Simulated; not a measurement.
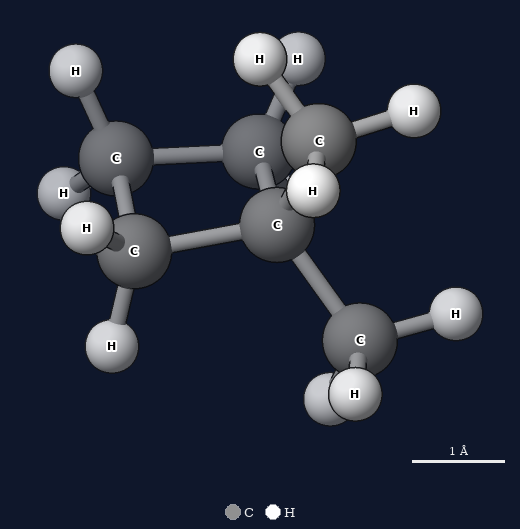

Fig. 1: The input geometry (ball-and-stick view, seen at a tilt). Bond lengths as drawn: C–C 1.55 to 1.58 Å and C–H 1.10 Å.

**Molecular dynamics of C6H12 (part 1 of 3)**

C6H12, computed with RKS B3LYP-D4/STO-3G.

It belongs to a series of runs on one base structure; here: dynamics from the start.

The input:
```yaml
crystal:
  periodic: [false, false, false]
  atoms:
    - { symbol: C, position_ang: [-0.970094, 1.046299, -0.973112] }
    - { symbol: C, position_ang: [0.131052, 0.230576, -0.234137] }
    - { symbol: C, position_ang: [1.547691, 0.638393, -0.727789] }
    - { symbol: C, position_ang: [-0.163538, -1.326265, -0.234722] }
    - { symbol: C, position_ang: [-0.605185, -1.237725, 1.269505] }
    - { symbol: C, position_ang: [-0.063606, 0.234494, 1.338255] }
    - { symbol: H, position_ang: [-1.970857, 0.751189, -0.623446] }
    - { symbol: H, position_ang: [-0.915474, 0.871719, -2.058931] }
    - { symbol: H, position_ang: [-0.840649, 2.12397, -0.787868] }
    - { symbol: H, position_ang: [1.729099, 1.707846, -0.537573] }
    - { symbol: H, position_ang: [1.646256, 0.457514, -1.809627] }
    - { symbol: H, position_ang: [2.321622, 0.055808, -0.205539] }
    - { symbol: H, position_ang: [-0.936163, -1.662513, -0.944363] }
    - { symbol: H, position_ang: [0.747131, -1.929114, -0.378672] }
    - { symbol: H, position_ang: [-0.122088, -1.955527, 1.951078] }
    - { symbol: H, position_ang: [-1.697296, -1.298507, 1.399408] }
    - { symbol: H, position_ang: [-0.766357, 0.988527, 1.727077] }
    - { symbol: H, position_ang: [0.890854, 0.314616, 1.882357] }
basis:
  gaussian: { orbitals: STO-3G }
hamiltonian:
  xc: b3lyp
  dispersion: d4
md:
  timestep: 1.0
  n_steps: 250
  ensemble: nve_milne
  temperature: 500.0
  initial_velocities: maxwell_boltzmann
  seed: 992124
scf:
  lower_state_search: "off"
```

Hardware: 1 thread of Arm Neoverse N1, 16 GiB of memory available, shared host.

Run as:
```bash
dft run input.yaml --threads 1 --pin off --max-ram 2048MiB --backend cpu --events-out ev --progress --plain --runs-dir out
```

What the program printed:
```
Engine: dft, aarch64-unknown-linux-gnu
Functional definition: B3LYP
  parameter a0 = 0.2
  parameter ax = 0.72
  parameter ac = 0.81
  exchange = (1 - a0 - ax)*slater_x + ax*b88_x + a0*exact_x
  correlation = (1 - ac)*vwn_rpa_c + ac*lyp_c
these checks for a lower state are left out or cut short: stability, starts, cluster_reference, orbital_swaps, neighbouring_geometries, increment
651 factors; integrals over basis functions are off by at most 1.3e-5 eV
mean field evaluation 1: about -6341.6001 eV, gradient 5.8e0 eV
mean field evaluation 2: about -6341.6781 eV, gradient 3.9e0 eV
mean field evaluation 4: about -6341.7210 eV, gradient 2.5e-1 eV
mean field evaluation 8: about -6341.6014 eV, gradient 5.3e-4 eV
mean field -6341.60144390 eV, -233.0495545717 hartree, gradient 2.7e-6 eV, S^2 0.000000; 0 other end points of the search recorded, 0 dependent functions left out
the calculation of the forces begins
reference -6341.60166439 eV, -233.0495626745 hartree; 24, 24 occupied and 18, 18 virtual orbitals, 651 factors
md step     0: t =     0.00 fs  T =   500.0 K  F+E_penalty+E_count = -6342.21481366 eV  E_kin = 1.034080 eV  conserved = -6341.18073367 eV  (11 SCF iters)
these checks for a lower state are left out or cut short: stability, starts, cluster_reference, orbital_swaps, neighbouring_geometries, increment
651 factors; integrals over basis functions are off by at most 1.2e-5 eV
mean field evaluation 16: about -6341.4643 eV, gradient 2.3e-1 eV
mean field -6341.46459738 eV, -233.0445255546 hartree, gradient 2.7e-6 eV, S^2 0.000000; 0 other end points of the search recorded, 0 dependent functions left out
the calculation of the forces begins
reference -6341.46481764 eV, -233.0445336491 hartree; 24, 24 occupied and 18, 18 virtual orbitals, 651 factors
md step     1: t =     1.00 fs  T =   439.4 K  F+E_penalty+E_count = -6342.07829724 eV  E_kin = 0.908679 eV  conserved = -6341.16961848 eV  (15 SCF iters, 3 dispersion substeps)
[... from here on the SCF iterations and repeated set-up lines of each step are left out, up to the last step ...]
md step     2: t =     2.00 fs  T =   323.5 K  F+E_penalty+E_count = -6341.84845029 eV  E_kin = 0.669032 eV  conserved = -6341.17941807 eV  (16 SCF iters, 3 dispersion substeps)
md step     3: t =     3.00 fs  T =   267.0 K  F+E_penalty+E_count = -6341.73225215 eV  E_kin = 0.552276 eV  conserved = -6341.17997620 eV  (16 SCF iters, 3 dispersion substeps)
md step     4: t =     4.00 fs  T =   262.2 K  F+E_penalty+E_count = -6341.72418946 eV  E_kin = 0.542208 eV  conserved = -6341.18198106 eV  (16 SCF iters, 3 dispersion substeps)
md step     5: t =     5.00 fs  T =   244.2 K  F+E_penalty+E_count = -6341.68519568 eV  E_kin = 0.505021 eV  conserved = -6341.18017437 eV  (17 SCF iters, 3 dispersion substeps)
md step     6: t =     6.00 fs  T =   182.7 K  F+E_penalty+E_count = -6341.55518246 eV  E_kin = 0.377810 eV  conserved = -6341.17737268 eV  (17 SCF iters, 3 dispersion substeps)
md step     7: t =     7.00 fs  T =   136.1 K  F+E_penalty+E_count = -6341.46296334 eV  E_kin = 0.281463 eV  conserved = -6341.18149988 eV  (17 SCF iters, 3 dispersion substeps)
md step     8: t =     8.00 fs  T =   185.1 K  F+E_penalty+E_count = -6341.56437772 eV  E_kin = 0.382806 eV  conserved = -6341.18157219 eV  (16 SCF iters, 3 dispersion substeps)
md step     9: t =     9.00 fs  T =   292.8 K  F+E_penalty+E_count = -6341.78886363 eV  E_kin = 0.605517 eV  conserved = -6341.18334626 eV  (17 SCF iters, 3 dispersion substeps)
md step    10: t =    10.00 fs  T =   351.7 K  F+E_penalty+E_count = -6341.90433080 eV  E_kin = 0.727315 eV  conserved = -6341.17701545 eV  (16 SCF iters, 3 dispersion substeps)
md step    11: t =    11.00 fs  T =   315.7 K  F+E_penalty+E_count = -6341.83171651 eV  E_kin = 0.653010 eV  conserved = -6341.17870695 eV  (16 SCF iters, 3 dispersion substeps)
md step    12: t =    12.00 fs  T =   263.8 K  F+E_penalty+E_count = -6341.72733705 eV  E_kin = 0.545546 eV  conserved = -6341.18179121 eV  (16 SCF iters, 3 dispersion substeps)
md step    13: t =    13.00 fs  T =   259.4 K  F+E_penalty+E_count = -6341.71837833 eV  E_kin = 0.536465 eV  conserved = -6341.18191298 eV  (16 SCF iters, 3 dispersion substeps)
md step    14: t =    14.00 fs  T =   280.8 K  F+E_penalty+E_count = -6341.76019916 eV  E_kin = 0.580644 eV  conserved = -6341.17955472 eV  (16 SCF iters, 3 dispersion substeps)
md step    15: t =    15.00 fs  T =   266.5 K  F+E_penalty+E_count = -6341.72705948 eV  E_kin = 0.551066 eV  conserved = -6341.17599390 eV  (16 SCF iters, 3 dispersion substeps)
md step    16: t =    16.00 fs  T =   202.1 K  F+E_penalty+E_count = -6341.59968257 eV  E_kin = 0.417963 eV  conserved = -6341.18171997 eV  (16 SCF iters, 3 dispersion substeps)
md step    17: t =    17.00 fs  T =   157.9 K  F+E_penalty+E_count = -6341.50866212 eV  E_kin = 0.326470 eV  conserved = -6341.18219163 eV  (16 SCF iters, 3 dispersion substeps)
md step    18: t =    18.00 fs  T =   193.2 K  F+E_penalty+E_count = -6341.58132450 eV  E_kin = 0.399619 eV  conserved = -6341.18170543 eV  (16 SCF iters, 3 dispersion substeps)
md step    19: t =    19.00 fs  T =   269.2 K  F+E_penalty+E_count = -6341.73474319 eV  E_kin = 0.556812 eV  conserved = -6341.17793154 eV  (16 SCF iters, 3 dispersion substeps)
md step    20: t =    20.00 fs  T =   287.0 K  F+E_penalty+E_count = -6341.77380095 eV  E_kin = 0.593635 eV  conserved = -6341.18016545 eV  (16 SCF iters, 3 dispersion substeps)
md step    21: t =    21.00 fs  T =   242.7 K  F+E_penalty+E_count = -6341.68400384 eV  E_kin = 0.502044 eV  conserved = -6341.18195997 eV  (16 SCF iters, 3 dispersion substeps)
md step    22: t =    22.00 fs  T =   210.4 K  F+E_penalty+E_count = -6341.61568980 eV  E_kin = 0.435056 eV  conserved = -6341.18063354 eV  (16 SCF iters, 3 dispersion substeps)
md step    23: t =    23.00 fs  T =   229.4 K  F+E_penalty+E_count = -6341.65300484 eV  E_kin = 0.474496 eV  conserved = -6341.17850893 eV  (16 SCF iters, 3 dispersion substeps)
md step    24: t =    24.00 fs  T =   257.2 K  F+E_penalty+E_count = -6341.71093698 eV  E_kin = 0.532017 eV  conserved = -6341.17892037 eV  (16 SCF iters, 3 dispersion substeps)
md step    25: t =    25.00 fs  T =   245.4 K  F+E_penalty+E_count = -6341.68885509 eV  E_kin = 0.507434 eV  conserved = -6341.18142074 eV  (16 SCF iters, 3 dispersion substeps)
md step    26: t =    26.00 fs  T =   200.8 K  F+E_penalty+E_count = -6341.59521802 eV  E_kin = 0.415308 eV  conserved = -6341.17990969 eV  (16 SCF iters, 3 dispersion substeps)
md step    27: t =    27.00 fs  T =   183.7 K  F+E_penalty+E_count = -6341.56028664 eV  E_kin = 0.379914 eV  conserved = -6341.18037265 eV  (16 SCF iters, 3 dispersion substeps)
md step    28: t =    28.00 fs  T =   234.2 K  F+E_penalty+E_count = -6341.66374786 eV  E_kin = 0.484439 eV  conserved = -6341.17930842 eV  (16 SCF iters, 3 dispersion substeps)
md step    29: t =    29.00 fs  T =   292.7 K  F+E_penalty+E_count = -6341.78833026 eV  E_kin = 0.605326 eV  conserved = -6341.18300437 eV  (16 SCF iters, 3 dispersion substeps)
md step    30: t =    30.00 fs  T =   296.0 K  F+E_penalty+E_count = -6341.79222866 eV  E_kin = 0.612261 eV  conserved = -6341.17996794 eV  (16 SCF iters, 3 dispersion substeps)
md step    31: t =    31.00 fs  T =   261.8 K  F+E_penalty+E_count = -6341.72045260 eV  E_kin = 0.541510 eV  conserved = -6341.17894228 eV  (16 SCF iters, 3 dispersion substeps)
md step    32: t =    32.00 fs  T =   257.4 K  F+E_penalty+E_count = -6341.71283645 eV  E_kin = 0.532434 eV  conserved = -6341.18040289 eV  (16 SCF iters, 3 dispersion substeps)
md step    33: t =    33.00 fs  T =   287.5 K  F+E_penalty+E_count = -6341.77643607 eV  E_kin = 0.594537 eV  conserved = -6341.18189931 eV  (16 SCF iters, 3 dispersion substeps)
md step    34: t =    34.00 fs  T =   311.1 K  F+E_penalty+E_count = -6341.82375354 eV  E_kin = 0.643340 eV  conserved = -6341.18041304 eV  (16 SCF iters, 3 dispersion substeps)
md step    35: t =    35.00 fs  T =   297.7 K  F+E_penalty+E_count = -6341.79247519 eV  E_kin = 0.615779 eV  conserved = -6341.17669632 eV  (16 SCF iters, 3 dispersion substeps)
md step    36: t =    36.00 fs  T =   262.5 K  F+E_penalty+E_count = -6341.72309372 eV  E_kin = 0.542934 eV  conserved = -6341.18015947 eV  (16 SCF iters, 3 dispersion substeps)
md step    37: t =    37.00 fs  T =   258.8 K  F+E_penalty+E_count = -6341.71663455 eV  E_kin = 0.535174 eV  conserved = -6341.18146102 eV  (16 SCF iters, 3 dispersion substeps)
md step    38: t =    38.00 fs  T =   297.5 K  F+E_penalty+E_count = -6341.79777049 eV  E_kin = 0.615271 eV  conserved = -6341.18249916 eV  (16 SCF iters, 3 dispersion substeps)
md step    39: t =    39.00 fs  T =   328.2 K  F+E_penalty+E_count = -6341.85595644 eV  E_kin = 0.678832 eV  conserved = -6341.17712466 eV  (16 SCF iters, 3 dispersion substeps)
md step    40: t =    40.00 fs  T =   302.6 K  F+E_penalty+E_count = -6341.80567257 eV  E_kin = 0.625802 eV  conserved = -6341.17987038 eV  (16 SCF iters, 3 dispersion substeps)
md step    41: t =    41.00 fs  T =   262.0 K  F+E_penalty+E_count = -6341.72457867 eV  E_kin = 0.541917 eV  conserved = -6341.18266130 eV  (16 SCF iters, 3 dispersion substeps)
md step    42: t =    42.00 fs  T =   251.8 K  F+E_penalty+E_count = -6341.70285207 eV  E_kin = 0.520734 eV  conserved = -6341.18211849 eV  (16 SCF iters, 3 dispersion substeps)
md step    43: t =    43.00 fs  T =   267.6 K  F+E_penalty+E_count = -6341.73260649 eV  E_kin = 0.553345 eV  conserved = -6341.17926162 eV  (16 SCF iters, 3 dispersion substeps)
md step    44: t =    44.00 fs  T =   275.9 K  F+E_penalty+E_count = -6341.74706450 eV  E_kin = 0.570616 eV  conserved = -6341.17644834 eV  (16 SCF iters, 3 dispersion substeps)
md step    45: t =    45.00 fs  T =   262.7 K  F+E_penalty+E_count = -6341.72462897 eV  E_kin = 0.543208 eV  conserved = -6341.18142114 eV  (16 SCF iters, 3 dispersion substeps)
md step    46: t =    46.00 fs  T =   255.5 K  F+E_penalty+E_count = -6341.70930800 eV  E_kin = 0.528366 eV  conserved = -6341.18094175 eV  (16 SCF iters, 3 dispersion substeps)
md step    47: t =    47.00 fs  T =   283.9 K  F+E_penalty+E_count = -6341.76785612 eV  E_kin = 0.587250 eV  conserved = -6341.18060657 eV  (16 SCF iters, 3 dispersion substeps)
md step    48: t =    48.00 fs  T =   337.7 K  F+E_penalty+E_count = -6341.87568646 eV  E_kin = 0.698361 eV  conserved = -6341.17732557 eV  (16 SCF iters, 3 dispersion substeps)
md step    49: t =    49.00 fs  T =   353.2 K  F+E_penalty+E_count = -6341.91213083 eV  E_kin = 0.730567 eV  conserved = -6341.18156364 eV  (16 SCF iters, 3 dispersion substeps)
md step    50: t =    50.00 fs  T =   323.1 K  F+E_penalty+E_count = -6341.85139740 eV  E_kin = 0.668230 eV  conserved = -6341.18316749 eV  (16 SCF iters, 3 dispersion substeps)
md step    51: t =    51.00 fs  T =   290.9 K  F+E_penalty+E_count = -6341.78295310 eV  E_kin = 0.601662 eV  conserved = -6341.18129153 eV  (16 SCF iters, 3 dispersion substeps)
md step    52: t =    52.00 fs  T =   275.2 K  F+E_penalty+E_count = -6341.74838776 eV  E_kin = 0.569076 eV  conserved = -6341.17931206 eV  (16 SCF iters, 3 dispersion substeps)
md step    53: t =    53.00 fs  T =   251.1 K  F+E_penalty+E_count = -6341.69813164 eV  E_kin = 0.519372 eV  conserved = -6341.17875999 eV  (16 SCF iters, 3 dispersion substeps)
md step    54: t =    54.00 fs  T =   210.7 K  F+E_penalty+E_count = -6341.61765804 eV  E_kin = 0.435797 eV  conserved = -6341.18186102 eV  (17 SCF iters, 3 dispersion substeps)
md step    55: t =    55.00 fs  T =   175.3 K  F+E_penalty+E_count = -6341.54105616 eV  E_kin = 0.362511 eV  conserved = -6341.17854526 eV  (16 SCF iters, 3 dispersion substeps)
md step    56: t =    56.00 fs  T =   167.4 K  F+E_penalty+E_count = -6341.52572973 eV  E_kin = 0.346305 eV  conserved = -6341.17942513 eV  (16 SCF iters, 3 dispersion substeps)
md step    57: t =    57.00 fs  T =   203.1 K  F+E_penalty+E_count = -6341.59907330 eV  E_kin = 0.419987 eV  conserved = -6341.17908679 eV  (17 SCF iters, 3 dispersion substeps)
md step    58: t =    58.00 fs  T =   250.6 K  F+E_penalty+E_count = -6341.70029661 eV  E_kin = 0.518325 eV  conserved = -6341.18197183 eV  (16 SCF iters, 3 dispersion substeps)
md step    59: t =    59.00 fs  T =   274.1 K  F+E_penalty+E_count = -6341.74752652 eV  E_kin = 0.566817 eV  conserved = -6341.18070935 eV  (16 SCF iters, 3 dispersion substeps)
md step    60: t =    60.00 fs  T =   277.1 K  F+E_penalty+E_count = -6341.75227744 eV  E_kin = 0.573176 eV  conserved = -6341.17910176 eV  (16 SCF iters, 3 dispersion substeps)
md step    61: t =    61.00 fs  T =   290.1 K  F+E_penalty+E_count = -6341.78215332 eV  E_kin = 0.600070 eV  conserved = -6341.18208287 eV  (16 SCF iters, 3 dispersion substeps)
md step    62: t =    62.00 fs  T =   299.3 K  F+E_penalty+E_count = -6341.80128127 eV  E_kin = 0.619087 eV  conserved = -6341.18219448 eV  (16 SCF iters, 3 dispersion substeps)
md step    63: t =    63.00 fs  T =   279.0 K  F+E_penalty+E_count = -6341.75603079 eV  E_kin = 0.576981 eV  conserved = -6341.17904956 eV  (16 SCF iters, 3 dispersion substeps)
md step    64: t =    64.00 fs  T =   237.2 K  F+E_penalty+E_count = -6341.66759915 eV  E_kin = 0.490481 eV  conserved = -6341.17711835 eV  (16 SCF iters, 3 dispersion substeps)
md step    65: t =    65.00 fs  T =   202.1 K  F+E_penalty+E_count = -6341.59844820 eV  E_kin = 0.418065 eV  conserved = -6341.18038347 eV  (16 SCF iters, 3 dispersion substeps)
md step    66: t =    66.00 fs  T =   196.7 K  F+E_penalty+E_count = -6341.58720562 eV  E_kin = 0.406825 eV  conserved = -6341.18038100 eV  (16 SCF iters, 3 dispersion substeps)
md step    67: t =    67.00 fs  T =   214.3 K  F+E_penalty+E_count = -6341.62411283 eV  E_kin = 0.443171 eV  conserved = -6341.18094192 eV  (16 SCF iters, 3 dispersion substeps)
md step    68: t =    68.00 fs  T =   228.1 K  F+E_penalty+E_count = -6341.64891885 eV  E_kin = 0.471644 eV  conserved = -6341.17727436 eV  (16 SCF iters, 3 dispersion substeps)
md step    69: t =    69.00 fs  T =   213.1 K  F+E_penalty+E_count = -6341.62181958 eV  E_kin = 0.440663 eV  conserved = -6341.18115628 eV  (17 SCF iters, 3 dispersion substeps)
md step    70: t =    70.00 fs  T =   210.7 K  F+E_penalty+E_count = -6341.61937113 eV  E_kin = 0.435719 eV  conserved = -6341.18365239 eV  (16 SCF iters, 3 dispersion substeps)
md step    71: t =    71.00 fs  T =   244.7 K  F+E_penalty+E_count = -6341.68929845 eV  E_kin = 0.506076 eV  conserved = -6341.18322272 eV  (17 SCF iters, 3 dispersion substeps)
md step    72: t =    72.00 fs  T =   275.0 K  F+E_penalty+E_count = -6341.74875581 eV  E_kin = 0.568649 eV  conserved = -6341.18010674 eV  (17 SCF iters, 3 dispersion substeps)
md step    73: t =    73.00 fs  T =   268.0 K  F+E_penalty+E_count = -6341.72939570 eV  E_kin = 0.554212 eV  conserved = -6341.17518379 eV  (16 SCF iters, 3 dispersion substeps)
md step    74: t =    74.00 fs  T =   245.5 K  F+E_penalty+E_count = -6341.68976818 eV  E_kin = 0.507786 eV  conserved = -6341.18198233 eV  (16 SCF iters, 3 dispersion substeps)
md step    75: t =    75.00 fs  T =   253.0 K  F+E_penalty+E_count = -6341.70340872 eV  E_kin = 0.523173 eV  conserved = -6341.18023531 eV  (16 SCF iters, 3 dispersion substeps)
md step    76: t =    76.00 fs  T =   287.6 K  F+E_penalty+E_count = -6341.77423756 eV  E_kin = 0.594764 eV  conserved = -6341.17947392 eV  (16 SCF iters, 3 dispersion substeps)
md step    77: t =    77.00 fs  T =   324.4 K  F+E_penalty+E_count = -6341.84811509 eV  E_kin = 0.671014 eV  conserved = -6341.17710107 eV  (16 SCF iters, 3 dispersion substeps)
md step    78: t =    78.00 fs  T =   325.0 K  F+E_penalty+E_count = -6341.85277374 eV  E_kin = 0.672142 eV  conserved = -6341.18063215 eV  (16 SCF iters, 3 dispersion substeps)
md step    79: t =    79.00 fs  T =   297.1 K  F+E_penalty+E_count = -6341.79850443 eV  E_kin = 0.614411 eV  conserved = -6341.18409366 eV  (16 SCF iters, 3 dispersion substeps)
md step    80: t =    80.00 fs  T =   289.4 K  F+E_penalty+E_count = -6341.77820712 eV  E_kin = 0.598442 eV  conserved = -6341.17976533 eV  (16 SCF iters, 3 dispersion substeps)
md step    81: t =    81.00 fs  T =   309.5 K  F+E_penalty+E_count = -6341.82107292 eV  E_kin = 0.640122 eV  conserved = -6341.18095052 eV  (16 SCF iters, 3 dispersion substeps)
md step    82: t =    82.00 fs  T =   309.8 K  F+E_penalty+E_count = -6341.82088156 eV  E_kin = 0.640779 eV  conserved = -6341.18010249 eV  (16 SCF iters, 3 dispersion substeps)
md step    83: t =    83.00 fs  T =   272.0 K  F+E_penalty+E_count = -6341.74291196 eV  E_kin = 0.562632 eV  conserved = -6341.18028045 eV  (16 SCF iters, 3 dispersion substeps)
md step    84: t =    84.00 fs  T =   240.0 K  F+E_penalty+E_count = -6341.67447266 eV  E_kin = 0.496371 eV  conserved = -6341.17810197 eV  (16 SCF iters, 3 dispersion substeps)
md step    85: t =    85.00 fs  T =   246.1 K  F+E_penalty+E_count = -6341.68813784 eV  E_kin = 0.508941 eV  conserved = -6341.17919728 eV  (16 SCF iters, 3 dispersion substeps)
md step    86: t =    86.00 fs  T =   282.4 K  F+E_penalty+E_count = -6341.76377392 eV  E_kin = 0.584027 eV  conserved = -6341.17974672 eV  (16 SCF iters, 3 dispersion substeps)
md step    87: t =    87.00 fs  T =   308.9 K  F+E_penalty+E_count = -6341.81927547 eV  E_kin = 0.638799 eV  conserved = -6341.18047666 eV  (16 SCF iters, 3 dispersion substeps)
md step    88: t =    88.00 fs  T =   299.2 K  F+E_penalty+E_count = -6341.79779234 eV  E_kin = 0.618707 eV  conserved = -6341.17908560 eV  (16 SCF iters, 3 dispersion substeps)
md step    89: t =    89.00 fs  T =   269.8 K  F+E_penalty+E_count = -6341.73819705 eV  E_kin = 0.557920 eV  conserved = -6341.18027701 eV  (16 SCF iters, 3 dispersion substeps)
md step    90: t =    90.00 fs  T =   274.4 K  F+E_penalty+E_count = -6341.75049772 eV  E_kin = 0.567465 eV  conserved = -6341.18303282 eV  (16 SCF iters, 3 dispersion substeps)
md step    91: t =    91.00 fs  T =   302.2 K  F+E_penalty+E_count = -6341.80747587 eV  E_kin = 0.624992 eV  conserved = -6341.18248366 eV  (16 SCF iters, 3 dispersion substeps)
md step    92: t =    92.00 fs  T =   291.5 K  F+E_penalty+E_count = -6341.78351465 eV  E_kin = 0.602834 eV  conserved = -6341.18068109 eV  (16 SCF iters, 3 dispersion substeps)
md step    93: t =    93.00 fs  T =   244.2 K  F+E_penalty+E_count = -6341.68103929 eV  E_kin = 0.505057 eV  conserved = -6341.17598208 eV  (16 SCF iters, 3 dispersion substeps)
md step    94: t =    94.00 fs  T =   213.9 K  F+E_penalty+E_count = -6341.62285837 eV  E_kin = 0.442373 eV  conserved = -6341.18048520 eV  (16 SCF iters, 3 dispersion substeps)
md step    95: t =    95.00 fs  T =   233.1 K  F+E_penalty+E_count = -6341.66274780 eV  E_kin = 0.482147 eV  conserved = -6341.18060058 eV  (16 SCF iters, 3 dispersion substeps)
md step    96: t =    96.00 fs  T =   269.7 K  F+E_penalty+E_count = -6341.73838903 eV  E_kin = 0.557682 eV  conserved = -6341.18070657 eV  (16 SCF iters, 3 dispersion substeps)
md step    97: t =    97.00 fs  T =   286.2 K  F+E_penalty+E_count = -6341.76871490 eV  E_kin = 0.591806 eV  conserved = -6341.17690904 eV  (15 SCF iters, 3 dispersion substeps)
```

The B3LYP-D4/STO-3G dynamics run behind this (18 atoms in its input) needed 21 min of wall time on one thread of Arm Neoverse N1. The machine was shared, and the program was a development build.
